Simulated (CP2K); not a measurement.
# CH6BNO2 (SMILES COB(N)O): AM1

Aim: the energy change on altering one bond length of CH6BNO2 at AM1, from 2 runs. 

The calculation is run with CP2K 2026.2.

4 further runs of the same task are left out: 3 that didn't finish, 1 set aside as unsound or not needed. Runs told in other sessions of the task aren't counted.

**1. The system as given**

CH6BNO2: 11 atoms, total charge 0, spin state singlet. SMILES: `COB(N)O`. The shape is that of a PBE0-D4/def2-TZVP optimisation. This is one conformer, not always the lowest.

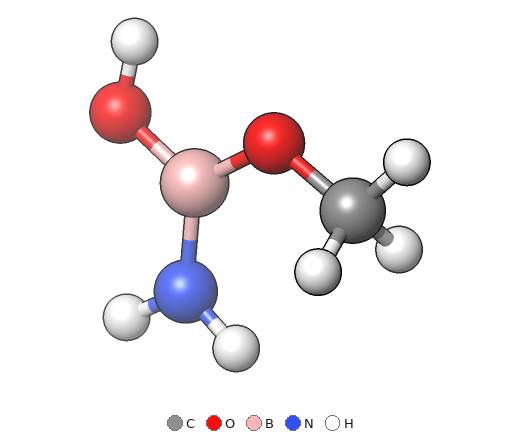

Viewed from a chosen angle; carbon grey, oxygen red, boron pink, nitrogen blue, hydrogen white.

**2. The energy at AM1**

qs.inp reads:

```
&GLOBAL
  PROJECT qs
  RUN_TYPE ENERGY
  PRINT_LEVEL MEDIUM
&END

&FORCE_EVAL
  METHOD QUICKSTEP
  &DFT
    &QS
      METHOD AM1
      EPS_DEFAULT 1.0E-10
      &SE
        &COULOMB
          CUTOFF [angstrom] 50
          RC_RANGE [angstrom] 0
        &END
        &EXCHANGE
          CUTOFF [angstrom] 50
          RC_RANGE [angstrom] 0
        &END
      &END
    &END
    &POISSON
      PERIODIC NONE
      POISSON_SOLVER ANALYTIC
    &END
    &SCF
      SCF_GUESS ATOMIC
      EPS_SCF 1.0E-07
      MAX_SCF 80
      ADDED_MOS 8
      &DIAGONALIZATION
        ALGORITHM STANDARD
      &END
      &MIXING
        METHOD DIRECT_P_MIXING
        ALPHA 0.4
      &END
    &END
    &PRINT
      &MOMENTS
        PERIODIC F
        REFERENCE COM
        MAX_MOMENT 1
      &END
      &MO ON
        ENERGIES T
        OCCUPATION_NUMBERS T
        NDIGITS 6
        &EACH
          QS_SCF 0
        &END
        ADD_LAST NUMERIC
      &END
      &HIRSHFELD OFF
      &END
    &END
  &END
  &SUBSYS
    &CELL
      ABC 12 10.9 12.4
      PERIODIC NONE
    &END
    &COORD
      C      7.077100     6.062250     7.394650
      O      5.916900     5.313150     7.143450
      B      5.719600     4.703950     5.926550
      N      6.639400     4.778750     4.861250
      O      4.562600     3.987550     5.750150
      H      7.164900     6.912450     6.708050
      H      7.018000     6.449250     8.412550
      H      7.980500     5.446650     7.312550
      H      7.507700     5.276950     4.898050
      H      6.458800     4.319750     3.987450
      H      4.019500     4.009550     6.540350
    &END
  &END
&END
```

On the command line:

```bash
$ OMP_NUM_THREADS=1 cp2k.psmp -i qs.inp > qs.out 2>&1
```

The log of the run:

```text
CP2K| version string:                                       CP2K version 2026.2
[...]
 GLOBAL| Method name                                                        CP2K
[...]
 GLOBAL| Run type                                                         ENERGY
[...]
                             - Atoms:                                         11
[...]
                             - Spherical basis functions:                     26
[...]
 Number of electrons:                                                         30
[...]
     1 P_Mix/Diag. 0.40E+00    0.0     0.76246505       -33.2029418197 -3.32E+01
[...]
    17 DIIS/Diag.  0.22E-07    0.0     0.00000003       -41.6033539127 -1.71E-13
  *** SCF run converged in    17 steps ***
  Core-core repulsion energy [eV]:                           2330.82106468426036
  Core Hamiltonian energy [eV]:                             -1843.66369159517308
  Two-electron integral energy [eV]:                        -3238.48441225657098
  Electronic energy [eV]:                                   -3462.90589772345857
  Total energy [eV]:                                        -1132.08483303919820
  Atomic reference energy [eV]:                              1124.43513029617543
  Heat of formation [kcal/mol]:                              -176.40634998193283
[...]
 SE_DIPOLE| Moment [Debye]         -1.69404521      -0.94734468      -0.00975618
 SE_DIPOLE| Derivative [a.u.]       0.00000000       0.00000000       0.00000000
 ENERGY| Total FORCE_EVAL ( QS ) energy [hartree]            -41.603353912720408
[...]
```

It took 0.42 s on 1 thread of Arm Neoverse N1, shared host; peak memory 0.14 GiB.

**3. The distorted shape**

mol.inp reads:

```
&GLOBAL
  PROJECT mol
  RUN_TYPE ENERGY
  PRINT_LEVEL MEDIUM
&END GLOBAL

&FORCE_EVAL
  METHOD QS
  &DFT
    &QS
      METHOD AM1
      EPS_DEFAULT 1.0E-10
      &SE
        &COULOMB
          CUTOFF [angstrom] 50
          RC_RANGE [angstrom] 0
        &END COULOMB
        &EXCHANGE
          CUTOFF [angstrom] 50
          RC_RANGE [angstrom] 0
        &END EXCHANGE
      &END SE
    &END QS
    ! cluster boundary conditions
    &POISSON
      PERIODIC NONE
      POISSON_SOLVER ANALYTIC
    &END POISSON
    ! SCF settings
    &SCF
      SCF_GUESS ATOMIC
      EPS_SCF 1.0E-07
      MAX_SCF 80
      ADDED_MOS 8
      &DIAGONALIZATION
        ALGORITHM STANDARD
      &END DIAGONALIZATION
      &MIXING
        METHOD DIRECT_P_MIXING
        ALPHA 0.4
      &END MIXING
    &END SCF
    &PRINT
      &MOMENTS
        PERIODIC F
        REFERENCE COM
        MAX_MOMENT 1
      &END MOMENTS
      &MO ON
        ENERGIES T
        OCCUPATION_NUMBERS T
        NDIGITS 6
        &EACH
          QS_SCF 0
        &END EACH
        ADD_LAST NUMERIC
      &END MO
      &HIRSHFELD OFF
      &END HIRSHFELD
    &END PRINT
  &END DFT
  &SUBSYS
    &CELL
      ABC 12.2 10.9 13.3
      PERIODIC NONE
    &END CELL
    &COORD
      C      7.045571     6.062250     8.270780
      O      5.885371     5.313150     8.019580
      B      5.688071     4.703950     6.802680
      N      7.343729     4.838591     4.885120
      O      4.531071     3.987550     6.626280
      H      7.133371     6.912450     7.584180
      H      6.986471     6.449250     9.288680
      H      7.948971     5.446650     8.188680
      H      8.212029     5.336791     4.921920
      H      7.163129     4.379591     4.011320
      H      3.987971     4.009550     7.416480
    &END COORD
  &END SUBSYS
&END FORCE_EVAL
```

On the command line:

```bash
$ OMP_NUM_THREADS=1 cp2k.psmp -i mol.inp -o mol.out
```

The log of the run:

```text
CP2K| version string:                                       CP2K version 2026.2
[...]
 GLOBAL| Method name                                                        CP2K
[...]
 GLOBAL| Run type                                                         ENERGY
[...]
                             - Atoms:                                         11
[...]
                             - Spherical basis functions:                     26
[...]
 Number of electrons:                                                         30
[...]
     1 P_Mix/Diag. 0.40E+00    0.0     0.78659508       -33.4457292023 -3.34E+01
[...]
    30 DIIS/Diag.  0.23E-07    0.0     0.00000008       -41.3294893931  2.06E-13
  *** SCF run converged in    30 steps ***
  Core-core repulsion energy [eV]:                           2114.32596628590682
  Core Hamiltonian energy [eV]:                             -1836.93735367805516
  Two-electron integral energy [eV]:                        -2804.04242615713065
  Electronic energy [eV]:                                   -3238.95856675662071
  Total energy [eV]:                                        -1124.63260047071367
  Atomic reference energy [eV]:                              1124.43513029617543
  Heat of formation [kcal/mol]:                                -4.55377076610718
[...]
 SE_DIPOLE| Moment [Debye]          0.57657583      -1.05688691      -3.35444366
 SE_DIPOLE| Derivative [a.u.]       0.00000000       0.00000000       0.00000000
 ENERGY| Total FORCE_EVAL ( QS ) energy [hartree]            -41.329489393085211
[...]
```

Run time: 0.44 s. Hardware: 1 thread of Arm Neoverse N1, shared host; peak memory 0.14 GiB.

**4. Outcome**

At AM1:

| quantity | value |
| --- | --- |
| first shape: total energy | -41.60335 Eh |
| first shape: dipole moment | 1.94 D |
| first shape: HOMO energy | -10.25 eV |
| first shape: LUMO energy | 2.13 eV |
| first shape: HOMO–LUMO gap | 12.38 eV |
| first shape: heat of formation | -176.4 kcal/mol |
| distorted shape: total energy | -41.32949 Eh |
| distorted shape: dipole moment | 3.56 D |
| distorted shape: HOMO energy | -7.93 eV |
| distorted shape: LUMO energy | -1.88 eV |
| distorted shape: HOMO–LUMO gap | 6.05 eV |
| distorted shape: heat of formation | -4.6 kcal/mol |
| energy change with the B3–N4 bond stretched from 1.409 to 2.537 Å | 7.452 eV |

What this shows: With the B3–N4 bond stretched from 1.409 to 2.537 Å the energy rises by 7.45 eV (172 kcal/mol). The first shape isn't relaxed at this level, so the change isn't measured from a minimum. A restricted reference can't describe the breaking bond well at this length.
